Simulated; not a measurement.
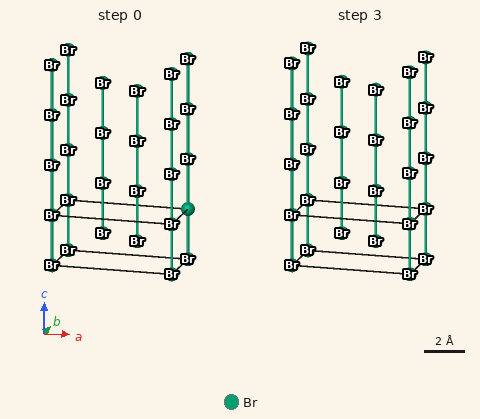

The structure of a crystal of Br (built on the omega_191 type) before (left) and after (right) a relaxation, at one scale.

A ball-and-stick model of the cell of the calculation, repeated 1 × 1 × 4 with one cell outlined, seen from a free direction.

Case: omega type (P6/mmm, No. 191).

Method: DFT PBE, scalar-relativistic, plane waves, PAW. Settings: plane-wave cutoff 420 eV; k-point mesh 9 × 9 × 18; occupations gaussian; smearing width 0.1 eV; no spin polarisation; cell and atoms relaxed; force threshold 0.01 eV/Å; at most 80 steps.

Summarise the run.

Answer. The run was cut off at its time limit before the relaxation converged, so the last structure is only a point on the way. The energy falls by 5.7 meV per cell of the calculation in 3 geometry steps. All forces vanish by symmetry, so only the cell relaxes. The pressure goes from 0.40 to −0.03 GPa. No atom moves by more than 0.005 Å relative to the cell. The volume changes by −2.5 %, with a = b 7.532 → 7.408 Å (−1.6 %), c 2.555 → 2.574 Å (+0.8 %). Near-neighbour distances that change, for instance: Br–Br 2.555 → 2.574 Å. The space group stays P6/mmm (No. 191). The run took about 40 core-seconds on a shared host.
